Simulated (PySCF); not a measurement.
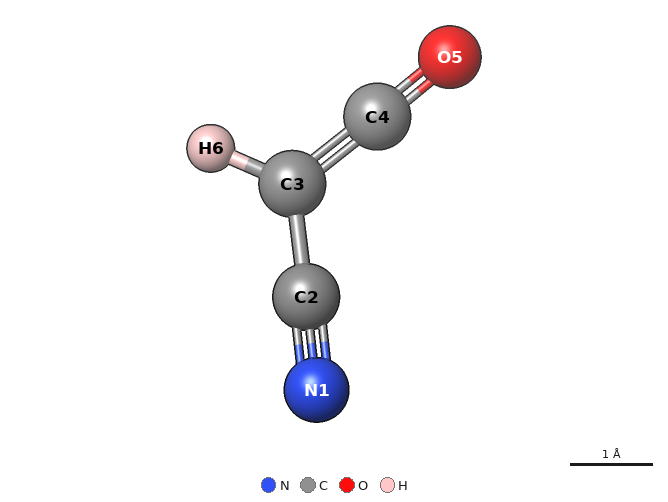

Orthographic view. Distant atoms are faded towards the background colour. Computed geometry: PBE0-D3(BJ)/def2-SVP optimisation. No frequency run is at hand to confirm it as a minimum.

Write a MOL file (V2000) with the atoms in numerical order, bonds sorted by atom number with the orders drawn, and coordinates in the frame of the picture: x right, y up, z towards the viewer, origin at the mean position.

```
C3HNO
                    3D

  6  5  0  0  0  0  0  0  0  0999 V2000
   -0.1100   -2.3400    0.4000 N   0  0  0  0  0  0  0  0  0  0  0  0
   -0.2400   -1.2000    0.2000 C   0  0  0  0  0  0  0  0  0  0  0  0
   -0.4100    0.1800   -0.0500 C   0  0  0  0  0  0  0  0  0  0  0  0
    0.6300    1.0100   -0.1500 C   0  0  0  0  0  0  0  0  0  0  0  0
    1.5200    1.7300   -0.2400 O   0  0  0  0  0  0  0  0  0  0  0  0
   -1.4000    0.6200   -0.1600 H   0  0  0  0  0  0  0  0  0  0  0  0
  1  2  3  0
  2  3  1  0
  3  4  2  0
  3  6  1  0
  4  5  2  0
M  END
```

Run time: the PBE0-D3(BJ)/def2-SVP geometry optimisation behind this (6 atoms in its input) took 8.5 s of wall time on one thread (processor not recorded).
